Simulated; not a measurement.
# Structural relaxation of generalised stacking fault on (111) (glide set) of a Ge-Si solid solution (72 atoms)

Aim: bring generalised stacking fault on (111) (glide set) of a Ge-Si solid solution (72 atoms) to a nearby minimum of the energy and see what moves.

Method: Kohn-Sham DFT, LDA, PAW (set soft_2), plane waves.

### Step 1. The structure

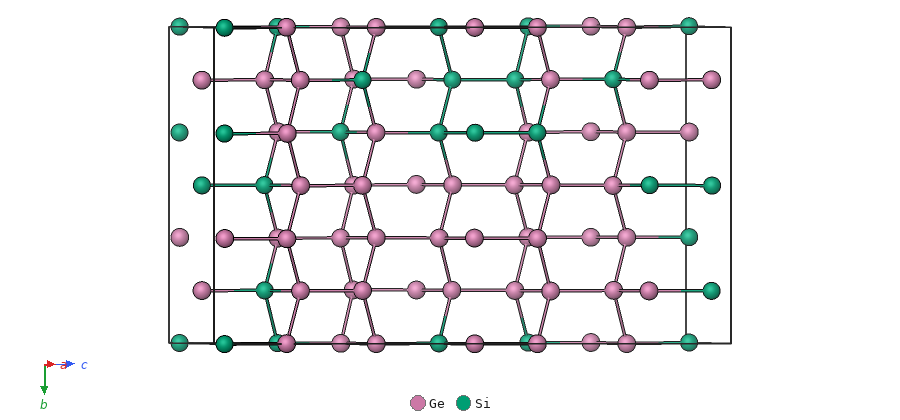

The starting structure, seen from the side, with the c axis across the page (germanium pink, silicon teal). Bonds to atoms that aren't drawn are left out. Some periodic images of atoms are drawn too.

The cell holds 72 atoms: 51 Ge and 21 Si. Cell: a = 6.849 Å, b = 11.862 Å, c = 19.646 Å, α = 90.0°, β = 85.0°, γ = 90.0°. It derives from Ge and Si. Diamond-structure Ge lattice (a = 5.5919 Å, the value set for the mixture), cell with z along [111], 1 x 3 x 2 periods; the third cell vector is tilted by 0.250 of 1/2[11-2] and lengthened by 0.2 Å, so the cell holds one fault (glide set); displaced by a Gaussian of 0.01 Å; 21 of 72 Ge sites given to Si at random (lattice constant by Vegard's rule between Ge and Si).

What the set-up can't give: Atoms were free to move along the slip, so the relaxation can undo part or all of it. The host structure and its lattice constant were typed by rule, without a check against the phase diagram.

### Step 2. Single point at the start

The forces at the start show how far the geometry lies from a minimum of this functional.

Contents of input.yaml:

```yaml
crystal:
  lattice:
    - [6.84865, 0.0, 0.0]
    - [0.0, 11.86221, 0.0]
    - [1.71216, 0.0, 19.57091]
  atoms:
    - { symbol: Ge, position: [0.49329, 0.16762, 0.0209] }
    - { symbol: Ge, position: [0.46202, 0.16677, 0.14499] }
    - { symbol: Ge, position: [0.78614, 0.16683, 0.18546] }
    - { symbol: Si, position: [0.75446, 0.16645, 0.30862] }
    - { symbol: Si, position: [0.99553, 0.00021, 0.02095] }
    - { symbol: Ge, position: [0.96389, 0.99899, 0.14373] }
    - { symbol: Si, position: [0.28473, 0.9999, 0.18511] }
    - { symbol: Ge, position: [0.25335, 0.00087, 0.31042] }
    - { symbol: Ge, position: [0.57881, 0.00085, 0.35052] }
    - { symbol: Si, position: [0.5472, 0.00022, 0.47445] }
    - { symbol: Si, position: [0.4951, 0.50021, 0.02067] }
    - { symbol: Si, position: [0.46671, 0.49971, 0.14401] }
    - { symbol: Ge, position: [0.78565, 0.50021, 0.18627] }
    - { symbol: Ge, position: [0.75486, 0.49976, 0.30857] }
    - { symbol: Si, position: [0.99511, 0.3347, 0.02084] }
    - { symbol: Ge, position: [0.96292, 0.33449, 0.14516] }
    - { symbol: Ge, position: [0.28666, 0.33224, 0.186] }
    - { symbol: Si, position: [0.25499, 0.33256, 0.30957] }
    - { symbol: Ge, position: [0.57898, 0.33365, 0.35017] }
    - { symbol: Si, position: [0.54684, 0.33388, 0.47416] }
    - { symbol: Ge, position: [0.07674, 0.16623, 0.35066] }
    - { symbol: Ge, position: [0.0464, 0.16713, 0.47498] }
    - { symbol: Si, position: [0.37087, 0.1674, 0.51569] }
    - { symbol: Si, position: [0.34293, 0.16727, 0.63986] }
    - { symbol: Ge, position: [0.66302, 0.16585, 0.68014] }
    - { symbol: Si, position: [0.63248, 0.16518, 0.80394] }
    - { symbol: Ge, position: [0.87024, 0.00054, 0.51573] }
    - { symbol: Ge, position: [0.83727, 0.0006, 0.63968] }
    - { symbol: Si, position: [0.1613, 0.99973, 0.68087] }
    - { symbol: Ge, position: [0.13327, 0.99954, 0.80449] }
    - { symbol: Ge, position: [0.45489, 0.00194, 0.84568] }
    - { symbol: Si, position: [0.42479, 0.99883, 0.96892] }
    - { symbol: Ge, position: [0.49458, 0.83278, 0.0208] }
    - { symbol: Si, position: [0.46515, 0.83254, 0.14464] }
    - { symbol: Ge, position: [0.78631, 0.83283, 0.18601] }
    - { symbol: Ge, position: [0.75816, 0.83216, 0.30854] }
    - { symbol: Ge, position: [0.99816, 0.66635, 0.02112] }
    - { symbol: Ge, position: [0.9644, 0.66772, 0.14416] }
    - { symbol: Ge, position: [0.28605, 0.6677, 0.18586] }
    - { symbol: Ge, position: [0.2574, 0.66774, 0.30956] }
    - { symbol: Ge, position: [0.57885, 0.66586, 0.35072] }
    - { symbol: Ge, position: [0.55033, 0.66727, 0.47475] }
    - { symbol: Ge, position: [0.0763, 0.50185, 0.35025] }
    - { symbol: Ge, position: [0.04519, 0.49947, 0.47455] }
    - { symbol: Ge, position: [0.37309, 0.50011, 0.51615] }
    - { symbol: Ge, position: [0.33717, 0.50034, 0.63859] }
    - { symbol: Ge, position: [0.66361, 0.49929, 0.68116] }
    - { symbol: Ge, position: [0.63178, 0.50134, 0.80385] }
    - { symbol: Si, position: [0.87121, 0.33334, 0.51632] }
    - { symbol: Si, position: [0.84044, 0.33322, 0.63928] }
    - { symbol: Ge, position: [0.16323, 0.33457, 0.67984] }
    - { symbol: Ge, position: [0.12972, 0.33329, 0.80468] }
    - { symbol: Ge, position: [0.456, 0.33334, 0.84557] }
    - { symbol: Ge, position: [0.42316, 0.3334, 0.96947] }
    - { symbol: Ge, position: [0.95492, 0.16743, 0.8461] }
    - { symbol: Ge, position: [0.9262, 0.16669, 0.96899] }
    - { symbol: Ge, position: [0.07796, 0.83276, 0.34939] }
    - { symbol: Ge, position: [0.04649, 0.83322, 0.47452] }
    - { symbol: Ge, position: [0.36937, 0.83287, 0.51494] }
    - { symbol: Ge, position: [0.33811, 0.83405, 0.63959] }
    - { symbol: Ge, position: [0.6647, 0.83473, 0.68029] }
    - { symbol: Ge, position: [0.63264, 0.83299, 0.80497] }
    - { symbol: Ge, position: [0.86999, 0.66637, 0.51505] }
    - { symbol: Ge, position: [0.83989, 0.66774, 0.63969] }
    - { symbol: Ge, position: [0.16296, 0.66596, 0.68025] }
    - { symbol: Ge, position: [0.13295, 0.66689, 0.80435] }
    - { symbol: Ge, position: [0.45524, 0.66607, 0.84572] }
    - { symbol: Si, position: [0.42516, 0.66567, 0.96911] }
    - { symbol: Si, position: [0.95378, 0.4992, 0.8467] }
    - { symbol: Si, position: [0.92619, 0.50099, 0.96973] }
    - { symbol: Ge, position: [0.95611, 0.83368, 0.84522] }
    - { symbol: Si, position: [0.92364, 0.83374, 0.969] }
kpoints:
  mp_grid: { grid: [2, 1, 1] }
hamiltonian:
  xc: lda
scf:
  occupations: { method: fermi_dirac, width: 0.05 }
output:
  forces: true
  stress: true
  populations: true
  dos:
    method: { smearing: { sigma: 0.08 } }
    de: 0.1
    projected: { site_lists: { Ge: [Ge], Si: [Si] } }
  eigenvalues: true
```

On the command line:

```bash
$ dft run input.yaml --threads 4 --pin off --max-ram 8192MiB --backend cpu --events-out ev --progress --plain --runs-dir out
```

Numbers of over 12 decimals in the logs are rounded to 6 here.

Output:

```text
Engine: dft, aarch64-unknown-linux-gnu
Pseudopotentials: kind: paw
Pseudopotential: Ge, paw, valence charge 14, recommended cutoff 420 eV (normal), Ge.paw
Pseudopotential: Si, paw, valence charge 4, recommended cutoff 420 eV (normal), Si.paw
Functional definition: SPW92
  exchange = slater_x
  correlation = pw_c
Crystal: 72 atoms, lattice volume = 1589.943 Å³
Basis set: ecut = 420 eV, 31121 PW (Γ)
Bands: 479, of which v1, the nominal top of the filled ones, is band 399 counted from 1 (398 counted from 0)
Symmetry: 1 space group operations
Space group: P1 (ITA 1), of the structure as read, at distance tolerance 1.2e-4 Å
k-points: 2
Non-local potential: Ge, projectors of the file, l = 0: 2, l = 1: 2, l = 2: 3, l = 3: 1
Non-local potential: Si, projectors of the file, l = 0: 2, l = 1: 2, l = 2: 2
PAW form: soft (Blöchl's): semilocal exchange-correlation on the pseudo side does not see the compensation charge
PAW frozen core: Ge, regenerated for the run's functional, and the local potential with it (the file was generated under x = pbe(κ = 0.804, μ = 0.219515), c = pbe(β = 0.066725))
PAW frozen core: Si, regenerated for the run's functional, and the local potential with it (the file was generated under x = pbe(κ = 0.804, μ = 0.219515), c = pbe(β = 0.066725))
PAW one-centre angular grid: Ge, 590 points (default); XC on 64 Gauss nodes
PAW one-centre angular grid: Si, 110 points (default); XC on 64 Gauss nodes
Initial density: superposition of atomic densities (neutral atoms: chi_scale 0, normalization atom), corrected by the library's trained network
Initial wavefunctions: pseudopotential atomic-orbital guess
Functional: x = slater, c = lda
SCF iter   1: F=—  HF=-227772.384800 eV  |F-HF|=—  |Δ(HF+E_count)|=         —  Δρ=4.80e-3  dr2=6.25e-1  ethr=1.77e-3  ⟨swp⟩=5.5  Hψ=3451  notcnv=0  defer=45
preconditioner: auto → LDOS  [insulator: Δε(μ)=0.176 eV  Ē_g=20.346 eV  σ=0.050 eV  W_gap=0.70  n_scr=390 (ndim 8)  ℏωp=26.3 eV  f_vac=0.025  D(μ)=5.84/eV (n_scr^D=10)  ε∞_Penn≈2.7  β→1.0]
SCF iter   2: F=—  HF=-227772.272706 eV  |F-HF|=—  |Δ(HF+E_count)|=   1.12e-1  Δρ=1.50e-3  dr2=2.63e-1  ethr=7.83e-5  ⟨swp⟩=2.5  Hψ=1305  notcnv=0  defer=97
SCF iter   3: F=—  HF=-227772.238267 eV  |F-HF|=—  |Δ(HF+E_count)|=   3.44e-2  Δρ=6.82e-4  dr2=4.33e-2  ethr=3.30e-5  ⟨swp⟩=2.0  Hψ=1155  notcnv=0  defer=97
SCF iter   4: F=—  HF=-227772.230587 eV  |F-HF|=—  |Δ(HF+E_count)|=   7.68e-3  Δρ=1.52e-4  dr2=1.90e-3  ethr=5.42e-6  ⟨swp⟩=2.0  Hψ=1088  notcnv=0  defer=97
SCF iter   5: F=—  HF=-227772.230268 eV  |F-HF|=—  |Δ(HF+E_count)|=   3.19e-4  Δρ=5.81e-5  dr2=1.44e-4  ethr=2.39e-7  ⟨swp⟩=2.0  Hψ=1352  notcnv=0  defer=97
SCF iter   6: F=—  HF=-227772.230241 eV  |F-HF|=—  |Δ(HF+E_count)|=   2.73e-5  Δρ=1.62e-5  dr2=8.12e-6  ethr=1.81e-8  ⟨swp⟩=2.0  Hψ=1660  notcnv=0  defer=97
SCF iter   7: F=—  HF=-227772.230221 eV  |F-HF|=—  |Δ(HF+E_count)|=   2.05e-5  Δρ=6.25e-6  dr2=1.63e-6  ethr=1.02e-9  ⟨swp⟩=2.0  Hψ=1169  notcnv=0  defer=97
SCF iter   8: F=—  HF=-227772.230220 eV  |F-HF|=—  |Δ(HF+E_count)|=   1.25e-7  Δρ=2.37e-6  dr2=1.45e-7  ethr=2.04e-10  ⟨swp⟩=2.0  Hψ=1108  notcnv=0  defer=97
SCF iter   9: F=-227772.230220 eV  HF=-227772.230220 eV  |F-HF|=2.47e-9  |Δ(HF+E_count)|=   1.04e-8  Δρ=9.25e-7  dr2=1.80e-8  ethr=1.25e-11  ⟨swp⟩=11.5  Hψ=4100  notcnv=0
SCF 1 converged in 9 iterations: F = -227772.230220 eV  dr2 = 1.80e-8
  greatest PAW one-centre occupation: 0.998 electrons in one spin orbital (limit 2), on the Ge atom at site 0 (counted from 0), in its partial waves of l = 2
SCF converged after 9 iterations
Free energy (F): -227772.230220 eV
Harris-Foulkes:  -227772.230220 eV  (|F-HF|=2.47e-9)
Internal energy: -227772.161571 eV  (E = F + TS)
E sigma→0 (E₀):  -227772.195896 eV
Entropy (-TS):   -0.068649 eV (-0.953 meV/atom)
Fermi energy:    7.889559 eV
--- Per-component energies (eV) ---
  E_band       = -8127.732727
  E_kinetic    = 6559.723029
  E_local      = -146313.572920  (includes V_loc(G=0)·N_el)
  E_nonlocal   = 22082.947525
  E_hartree    = 65058.717264
  E_xc         = -4984.387711
  E_vxc        = -4309.656225  (∫ρ·V_xc dr)
  E_paw        = -109233.758408  (= ΣΔE_a)
  E_vpaw       = -16264.616887  (= ΣTr[D̂ρ^β])
  E_aug_tail   = 0.014479  (compensation charges beyond the density's cutoff)
  E_ewald      = -61040.940412
  E_core_change = 99.095583  (= ΣΔE_core)
  E_smearing   = -0.068649  (= −TS)
  E_closure    = 0.000000  (closes the sum)
  Σ components = -227772.230220   (vs F -227772.230220, Δ=0.00e0)
--- Forces (eV/Å), atoms counted from 1 ---
  atom   1  Ge     1.44772449    -0.75236920     0.06042289
  atom   2  Ge    -0.11210005    -0.44241852     0.01331381
  atom   3  Ge     0.03204227    -0.07176590     0.30250537
  atom   4  Si     0.07857633     0.07263110     0.09523627
  atom   5  Si     1.40426984    -0.42502265    -0.30731905
  atom   6  Ge     0.24663218     0.11033281    -0.11222317
  atom   7  Si     0.32733540    -0.33032170     0.04275832
  atom   8  Ge     0.12687521    -0.12826656    -0.68548449
  atom   9  Ge     0.19739629     0.08219530     0.22039158
  atom  10  Si    -0.11817314     0.29693098     0.08804248
  atom  11  Si     1.45663072     0.29731529     0.24131565
  atom  12  Si    -0.27408485     0.06986199    -0.22794482
  atom  13  Ge    -0.24957147     0.17064265    -0.36906840
  atom  14  Ge     0.00581802     0.02848561     0.16877207
[...]
atom  71  Ge    -0.01327273    -0.06637567     0.46212666
  atom  72  Si    -1.26846893     0.26616354     0.20564568
  max |Σ_I F_I| component: 2.68e-5 eV/Å
--- Stress (GPa, compression-positive) ---
       -3.743072      -0.028626       1.208123
       -0.028626       1.869849      -0.036085
        1.208123      -0.036085      -2.793524
  P = ⅓ Tr σ = -1.5556 GPa (-15.556 kbar)
--- Band table (eV) ---
  k-point 0: bands = ["-17.3564", "-17.3498", "-17.3484", "-17.3424", [... 463 levels ...], "11.4816", "11.5128", "11.5357", "11.5620", "11.5692", "11.5927", "11.6551", "11.7013", "11.7687", "11.8261", "11.8398", "12.0349"]
  k-point 1: bands = ["-17.3567", "-17.3508", "-17.3445", "-17.3403", [... 463 levels ...], "11.5757", "11.5940", "11.6100", "11.6530", "11.6946", "11.7300", "11.7580", "11.7705", "11.8934", "11.9177", "12.3522", "12.3874"]
--- Löwdin populations: 72 sites ---
  site symbol       q [e]
     0     Ge     14.0069
     1     Ge     13.9957
     2     Ge     13.9855
[...]
71     Si      3.9184
  spilling = 0.002300 (of n_electrons = 798.000000)
```

It took 73 s on 4 threads of Arm Neoverse V2, shared host; peak memory 6.4 GiB.

In the SCF lines HF is the Harris–Foulkes energy and dr2 the Hartree energy of the density residual, in eV; the loop may stop once dr2 is under the threshold and the program's other checks hold. Hψ counts applications of the Hamiltonian.

Numbers from this run:

| Quantity | Value |
| --- | --- |
| free energy | -227772.2302 eV |
| free energy per atom | -3163.5032 eV/atom |
| SCF cycles | 9 |
| pressure | -1.556 GPa |
| r.m.s. force component | 0.4172 eV/Å |
| longest force | 1.68 eV/Å |
| Fermi energy | 7.89 eV |
| levels partly filled by over 2 per cent | 3 |
| spilling of the projection | 0.0023 |

The r.m.s. force component of 0.42 eV/Å and the pressure of -1.6 GPa set the starting point.

Neighbours are counted within 2.83 Å (Ge-Ge), 2.77 Å (Ge-Si), 2.77 Å (Si-Si).

Length of the force by element and coordination:

| element | coordination | atoms | mean length of the force (eV/Å) | spread | least | most |
| --- | --- | --- | --- | --- | --- | --- |
| Ge | all | 51 | 0.519 | 0.362 | 0.103 | 1.68 |
| Ge | 3 | 5 | 1.52 | 0.120 | 1.35 | 1.68 |
| Ge | 4 | 46 | 0.410 | 0.148 | 0.103 | 0.709 |
| Si | all | 21 | 0.743 | 0.516 | 0.143 | 1.60 |
| Si | 3 | 7 | 1.45 | 0.114 | 1.29 | 1.60 |
| Si | 4 | 14 | 0.392 | 0.149 | 0.143 | 0.645 |

(Part 1 of 3 ends here.)

[Logs are printed without paths, hosts, clocks, repeated set-up lines and the standing remarks that a program may print on its own settings, such as how far it seeks lower states.]

[Hosts, paths, dates, database ids (printed as entryN), source tags and the programs' standing remarks are cut or masked in the printed files.]
